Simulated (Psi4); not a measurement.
**U-wB97M-V/def2-TZVP run of CH4BO (SMILES [BH]OC)**

Aim: the vertical ionisation energy of CH4BO at U-wB97M-V/def2-TZVP, from 2 runs. 

The results are computed with Psi4 1.11.

1 further run of the same task is left out (set aside as unsound or not needed).

## Step 1: The molecule

CH4BO has 7 atoms, charge 0, and is taken as a doublet. As SMILES, `[BH]OC`. Geometry: relaxed at PBE0-D4/def2-TZVP. This is one conformer, not always the lowest.

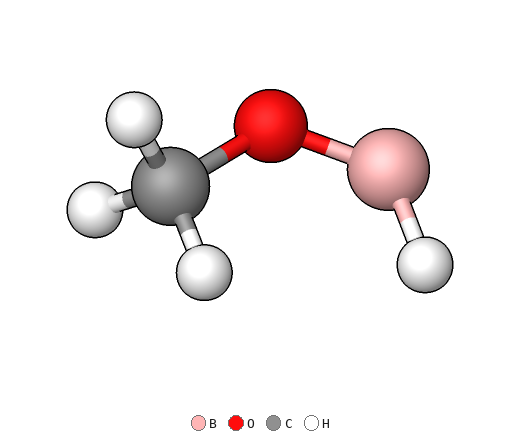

The structure, seen from a chosen angle (boron pink, oxygen red, carbon grey, hydrogen white).

## Step 2: The energy at U-wB97M-V/def2-TZVP

Input file ch4bo.json:

```json
{
  "schema_name": "qcschema_input",
  "schema_version": 1,
  "molecule": {
    "schema_name": "qcschema_molecule",
    "schema_version": 2,
    "symbols": ["B", "O", "C", "H", "H", "H", "H"],
    "geometry": [-2.49368259, -1.93829209, -0.32673365, -0.5147614, -1.33622534, 1.0667504, 1.21358212, 0.63986127, 0.4609042, -3.07741899, -0.89610813, -2.27069491, 0.67614401, 1.57603159, -1.29937568, 1.2150939, 2.00178688, 2.00745606, 3.09707215, -0.17536658, 0.27514412],
    "molecular_charge": 0,
    "molecular_multiplicity": 2,
    "fix_symmetry": "c1"
  },
  "driver": "energy",
  "model": {
    "method": "wb97m-v",
    "basis": "def2-TZVP"
  },
  "keywords": {
    "reference": "uks",
    "puream": true,
    "e_convergence": 1e-09,
    "d_convergence": 1e-08,
    "scf_type": "pk",
    "dft_radial_points": 99,
    "dft_spherical_points": 590,
    "maxiter": 200
  }
}
```

The run is started by

```bash
$ psi4 --qcschema ch4bo.json -n 1 --memory 1600MB
```

stdout:

```text
Psi4 1.11 release

   => Loading Basis Set <=

    Name: DEF2-TZVP
    Role: ORBITAL
    Keyword: BASIS

         ---------------------------------------------------------
                                   SCF
                              UKS Reference
                        1 Threads,   1525 MiB Core
         ---------------------------------------------------------

  ==> Geometry <==

    Molecular point group: c1
    Full point group: C1

    Geometry (in Bohr), charge = 0, multiplicity = 2:

       Center              X                  Y                   Z               Mass
    ------------   -----------------  -----------------  -----------------  -----------------
         B           -2.047575550883    -1.182921446893    -0.737993383636    11.009305360000
         O           -0.068654360883    -0.580854696893     0.655490666364    15.994914619570
         C            1.659689159117     1.395231913107     0.049644466364    12.000000000000
         H           -2.631311950883    -0.140737486893    -2.681954643636     1.007825032230
         H            1.122251049117     2.331402233107    -1.710635413636     1.007825032230
         H            1.661200939117     2.757157523107     1.596196326364     1.007825032230
         H            3.543179189117     0.580004063107    -0.136115613636     1.007825032230

  Running in c1 symmetry.

  Rotational constants: A =      1.80864  B =      0.37930  C =      0.33328 [cm^-1]
  Rotational constants: A =  54221.79075  B =  11371.12624  C =   9991.59085 [MHz]
  Nuclear repulsion =   64.636182116459452

  Charge       = 0
  Multiplicity = 2
  Electrons    = 23
  Nalpha       = 12
  Nbeta        = 11

  ==> Algorithm <==

  SCF Algorithm Type is PK.
  DIIS enabled.
  MOM disabled.
  Fractional occupation disabled.
  Guess Type is SAD.
  Energy threshold   = 1.00e-09
  Density threshold  = 1.00e-08
  Integral threshold = 1.00e-12

  ==> Primary Basis <==

  Basis Set: DEF2-TZVP
    Blend: DEF2-TZVP
    Number of shells: 49
    Number of basis functions: 117
    Number of Cartesian functions: 132
    Spherical Harmonics?: true
    Max angular momentum: 3

  ==> DFT Potential <==

   => LibXC <=

    Version 7.1.2

   => Composite Functional: WB97M-V <=

    wB97M-V Hyb-GGA Exchange-Correlation Functional

    Deriv               =              1
    GGA                 =           TRUE
    Meta                =           TRUE

    Exchange Hybrid     =           TRUE
    MP2 Hybrid          =          FALSE

   => Exchange-Correlation Functionals <=

    1.0000   wB97M-V exchange-correlation functional

   => Exact (HF) Exchange <=

    0.8500            HF,LR [omega = 0.3000]
    0.1500               HF

   => LibXC Density Thresholds  <==

    XC_HYB_MGGA_XC_WB97M_V:  1.00E-13

   => VV10 Non-Local Parameters <=

    VV10 B              =     6.0000E+00
    VV10 C              =     1.0000E-02

   => Molecular Quadrature <=

    Radial Scheme          =       TREUTLER
    Pruning Scheme         =           NONE
    Nuclear Scheme         =       TREUTLER

    Blocking Scheme        =         OCTREE
    BS radius alpha        =              1
    Pruning alpha          =              1
    Radial Points          =             99
    Spherical Points       =            590
    Total Points           =         391239
    Total Blocks           =           2807
    Max Points             =            256
    Max Functions          =            116
    Weights Tolerance      =       1.00E-15

  ==> Integral Setup <==

  Using in-core PK algorithm.
   Calculation information:
      Number of atoms:                   7
      Number of AO shells:              49
      Number of primitives:             84
      Number of atomic orbitals:       132
      Number of basis functions:       117

      Integral cutoff                 1.00e-12
      Number of threads:                 1

  Performing in-core PK
  Using 71487468 doubles for integral storage.
  We computed 730818 shell quartets total.
  Whereas there are 750925 unique shell quartets.

  Computing range-separated integrals for PK
  We computed 730818 wK shell quartets total.
  Whereas there are 750925 wK unique shell quartets.

  ==> DiskJK: Disk-Based J/K Matrices <==

    J tasked:                  Yes
    K tasked:                  Yes
    wK tasked:                 Yes
    Omega:               3.000E-01
    Memory [MiB]:             1029
    Schwarz Cutoff:          1E-12

  Cached 3.8% of DFT collocation blocks in 0.110 [GiB].

  Minimum eigenvalue in the overlap matrix is 3.5215792920E-04.
  Reciprocal condition number of the overlap matrix is 4.6580008705E-05.
    Using symmetric orthogonalization.

  ==> Pre-Iterations <==

  SCF Guess: Superposition of Atomic Densities via on-the-fly atomic UHF (no occupation information).

   -------------------------
    Irrep   Nso     Nmo
   -------------------------
     A        117     117
   -------------------------
    Total     117     117
   -------------------------

  ==> Iterations <==

                        Total Energy        Delta E     RMS |[F,P]|

   @UKS iter SAD:  -139.74117775902326   -1.39741e+02   0.00000e+00
   @UKS iter   1:  -140.39763819215486   -6.56460e-01   4.53959e-03 ADIIS/DIIS
   @UKS iter   2:  -140.40670051024634   -9.06232e-03   4.76309e-03 ADIIS/DIIS
   @UKS iter   3:  -140.51645666963805   -1.09756e-01   6.80604e-04 ADIIS/DIIS
   @UKS iter   4:  -140.51885386391265   -2.39719e-03   1.75033e-04 ADIIS/DIIS
   @UKS iter   5:  -140.51913398503370   -2.80121e-04   5.67784e-05 DIIS
   @UKS iter   6:  -140.51917102960115   -3.70446e-05   1.26317e-05 DIIS
   @UKS iter   7:  -140.51917570163084   -4.67203e-06   4.57791e-06 DIIS
   @UKS iter   8:  -140.51917635601905   -6.54388e-07   1.46897e-06 DIIS
   @UKS iter   9:  -140.51917642820399   -7.21849e-08   5.26765e-07 DIIS
   @UKS iter  10:  -140.51917643747964   -9.27565e-09   1.54357e-07 DIIS
   @UKS iter  11:  -140.51917643831447   -8.34831e-10   4.80538e-08 DIIS
   @UKS iter  12:  -140.51917643838817   -7.36975e-11   1.11534e-08 DIIS
   @UKS iter  13:  -140.51917643839118   -3.01270e-12   3.41558e-09 DIIS
  Energy and wave function converged.

  ==> Post-Iterations <==

   Electrons on quadrature grid:
      Nalpha   =   11.9999997675 ; deviation = -2.325e-07
      Nbeta    =   10.9999998059 ; deviation = -1.941e-07
      Ntotal   =   22.9999995734 ; deviation = -4.266e-07

   @Spin Contamination Metric:   1.848704822E-03
   @S^2 Expected:                7.500000000E-01
   @S^2 Observed:                7.518487048E-01
   @S   Expected:                5.000000000E-01
   @S   Observed:                5.000000000E-01

    Orbital Energies [Eh]
    ---------------------

    Alpha Occupied:

       1A    -19.373187     2A    -10.406877     3A     -6.934837
       4A     -1.187203     5A     -0.839699     6A     -0.656621
       7A     -0.591332     8A     -0.583905     9A     -0.522874
      10A     -0.455436    11A     -0.445810    12A     -0.269629

    Alpha Virtual:

      13A      0.052621    14A      0.092675    15A      0.135693
      16A      0.148124    17A      0.171813    18A      0.173544
      19A      0.185269    20A      0.210747    21A      0.212965
      22A      0.252213    23A      0.279208    24A      0.284594
      25A      0.383964    26A      0.419392    27A      0.443968
      28A      0.486052    29A      0.505576    30A      0.517806
      31A      0.545708    32A      0.554032    33A      0.564337
      34A      0.593684    35A      0.635020    36A      0.636145
      37A      0.704770    38A      0.770018    39A      0.830909
      40A      0.850408    41A      0.862399    42A      0.891178
      43A      0.919190    44A      0.944957    45A      0.999042
      46A      1.050466    47A      1.103225    48A      1.143468
      49A      1.221564    50A      1.486599    51A      1.512932
      52A      1.553277    53A      1.580367    54A      1.594953
      55A      1.624939    56A      1.627450    57A      1.674460
      58A      1.682635    59A      1.745963    60A      1.801267
      61A      1.815226    62A      1.880226    63A      1.906580
      64A      1.912118    65A      1.949518    66A      1.976181
      67A      2.045797    68A      2.056804    69A      2.134434
      70A      2.197556    71A      2.253688    72A      2.266428
      73A      2.352167    74A      2.366348    75A      2.370965
      76A      2.423562    77A      2.489167    78A      2.573800
      79A      2.585438    80A      2.624647    81A      2.707594
      82A      2.750753    83A      2.835370    84A      2.863690
      85A      2.931040    86A      3.019723    87A      3.027409
      88A      3.113659    89A      3.191645    90A      3.288818
      91A      3.299166    92A      3.376589    93A      3.473344
      94A      3.515475    95A      3.575387    96A      3.614510
      97A      3.788945    98A      3.800087    99A      4.197291
     100A      4.257720   101A      4.372813   102A      4.634771
     103A      5.354625   104A      5.363103   105A      5.706016
     106A      5.762800   107A      5.896030   108A      6.127665
     109A      6.215495   110A      6.656865   111A      6.750684
     112A      6.954429   113A      7.126629   114A      7.255117
     115A     14.515364   116A     22.593665   117A     44.148208

    Beta Occupied:

       1A    -19.372534     2A    -10.405687     3A     -6.924313
       4A     -1.185050     5A     -0.835536     6A     -0.649672
       7A     -0.583535     8A     -0.583269     9A     -0.507050
      10A     -0.446907    11A     -0.444366

    Beta Virtual:

      12A      0.022943    13A      0.064255    14A      0.091752
      15A      0.135382    16A      0.151626    17A      0.172485
      18A      0.178962    19A      0.201724    20A      0.211483
      21A      0.226518    22A      0.263741    23A      0.280984
      24A      0.284038    25A      0.393819    26A      0.422742
      27A      0.458753    28A      0.499798    29A      0.508359
      30A      0.522431    31A      0.558456    32A      0.565379
      33A      0.579808    34A      0.593951    35A      0.641416
      36A      0.647552    37A      0.714242    38A      0.785929
      39A      0.842632    40A      0.853846    41A      0.873276
      42A      0.928304    43A      0.935341    44A      0.952243
      45A      1.010777    46A      1.057301    47A      1.105858
      48A      1.154553    49A      1.234052    50A      1.491708
      51A      1.533655    52A      1.559090    53A      1.582084
      54A      1.598604    55A      1.637015    56A      1.643598
      57A      1.700873    58A      1.714790    59A      1.770594
      60A      1.835511    61A      1.883159    62A      1.908005
      63A      1.940864    64A      1.951653    65A      1.990847
      66A      2.018996    67A      2.055015    68A      2.088472
      69A      2.153802    70A      2.229964    71A      2.262887
      72A      2.288127    73A      2.360327    74A      2.368977
      75A      2.408564    76A      2.443947    77A      2.519459
      78A      2.587478    79A      2.589457    80A      2.643074
      81A      2.737838    82A      2.769698    83A      2.842605
      84A      2.881726    85A      2.954583    86A      3.035459
      87A      3.084709    88A      3.117732    89A      3.210202
      90A      3.294094    91A      3.309151    92A      3.379412
      93A      3.478300    94A      3.522469    95A      3.578665
      96A      3.617526    97A      3.798089    98A      3.812126
      99A      4.200838   100A      4.264798   101A      4.376809
     102A      4.638647   103A      5.355849   104A      5.364731
     105A      5.707186   106A      5.765315   107A      5.897389
     108A      6.131073   109A      6.222130   110A      6.658350
     111A      6.753233   112A      6.954625   113A      7.129703
     114A      7.259665   115A     14.532900   116A     22.594966
     117A     44.149312

    Final Occupation by Irrep:
              A
    DOCC [    11 ]
    SOCC [     1 ]
    NA   [    12 ]
    NB   [    11 ]

  @UKS Final Energy:  -140.51917643839118

   => Energetics <=

    Nuclear Repulsion Energy =             64.6361821164594517
    One-Electron Energy =                -317.5694500472012010
    Two-Electron Energy =                 126.0397296081279421
    DFT Exchange-Correlation Energy =     -13.7185096939337381
    Empirical Dispersion Energy =           0.0000000000000000
    VV10 Nonlocal Energy =                  0.0928715781563601
    Total Energy =                       -140.5191764383911845

  UHF NO Occupations:
  HONO-2 :   10  A 1.9996837
  HONO-1 :   11  A 1.9995348
  HONO-0 :   12  A 1.0000000
  LUNO+0 :   13  A 0.0004652
  LUNO+1 :   14  A 0.0003163
  LUNO+2 :   15  A 0.0000857
  LUNO+3 :   16  A 0.0000438

Computation Completed

Properties will be evaluated at   0.000000,   0.000000,   0.000000 [a0]

Properties computed using the SCF density matrix

 Multipole Moments:

 ------------------------------------------------------------------------------------
     Multipole            Electronic (a.u.)      Nuclear  (a.u.)        Total (a.u.)
 ------------------------------------------------------------------------------------

 L = 1.  Multiply by 2.5417464519 to convert [e a0] to [Debye]
 Dipole X            :         -2.2196397            2.8663415            0.6467019
 Dipole Y            :         -2.6435469            3.3377730            0.6942261
 Dipole Z            :          0.9107914           -1.0806841           -0.1698928
 Magnitude           :                                                    0.9638655

 ------------------------------------------------------------------------------------

	total time  =        117 seconds =       1.95 minutes

    Psi4 run time: 0:01:57.12
```

The result, in JSON:

```text
{
 "driver": "energy",
 "model": {
  "method": "wb97m-v",
  "basis": "def2-TZVP"
 },
 "success": true,
 "return_result": -140.51917643839118,
 "properties": {
  "calcinfo_nbasis": 117,
  "calcinfo_nmo": 117,
  "calcinfo_nalpha": 12,
  "calcinfo_nbeta": 11,
  "calcinfo_natom": 7,
  "nuclear_repulsion_energy": 64.63618211645945,
  "return_energy": -140.51917643839118,
  "scf_one_electron_energy": -317.5694500472012,
  "scf_two_electron_energy": 126.03972960812794,
  "scf_vv10_energy": 0.0928715781563601,
  "scf_xc_energy": -13.718509693933738,
  "scf_dipole_moment": [0.6467018661569996, 0.6942261403282579, -0.1698927664289348],
  "scf_total_energy": -140.51917643839118,
  "scf_iterations": 13
 }
}
```

It took 2 min on 1 thread of Intel Xeon 6975P-C (Granite Rapids), shared host; peak memory 0.9 GiB.

(Part 1 of 2 ends here.)
